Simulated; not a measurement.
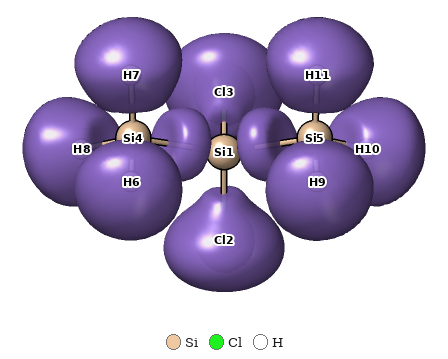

Figure 1: Cl$_{2}$H$_{6}$Si$_{3}$. Isosurface of the electron localisation function at 0.75 (purple), seen from one side. Core shells and regions of very low density are left out.

These are results of DFT PBE, Gaussian basis def2-TZVP, not measurements.

```yaml
atoms:
  - { symbol: Si, position_ang: [-1.1403, -0.1049, -1.0948] }
  - { symbol: Cl, position_ang: [-0.7464, 0.1154, 0.9398] }
  - { symbol: Cl, position_ang: [-0.3591, -1.9308, -1.7264] }
  - { symbol: Si, position_ang: [-3.4763, -0.1964, -1.3639] }
  - { symbol: Si, position_ang: [0.0158, 1.5988, -2.2345] }
  - { symbol: H, position_ang: [-4.0795, 1.0873, -0.8886] }
  - { symbol: H, position_ang: [-3.8002, -0.3886, -2.8115] }
  - { symbol: H, position_ang: [-4.0191, -1.3379, -0.5666] }
  - { symbol: H, position_ang: [-0.4942, 2.9303, -1.7824] }
  - { symbol: H, position_ang: [1.4760, 1.4869, -1.9365] }
  - { symbol: H, position_ang: [-0.2149, 1.4544, -3.7053] }
```

Question: Identify the bonds, lone pairs and shells in this picture.

Answer: The ELF exceeds this value in two regions between bonded Si–Si atoms (shared pairs), six regions around hydrogen nuclei and two regions on Cl in which the atom's valence shell and bonds are merged.

Values along some short contacts:
Si–Cl (2.08 Å): the ELF peaks at about 0.85 between the atoms, as expected for a shared but strongly polarised pair. Si–Si (2.35 Å): the ELF peaks at about 1 between the atoms, as expected for a covalent bond.

Timing: the PBE relaxation behind this (11 atoms in its input) took 65 s (wall time) on 4 threads of AMD EPYC (Zen 3), with a peak memory of 0.35 GiB. Launch command: `dft run input.yaml --threads 4 --pin off --max-ram 10240MiB --backend cpu --events-out ev --progress --plain --runs-dir out`. The host was shared, so the time is rough. The program was a development build.
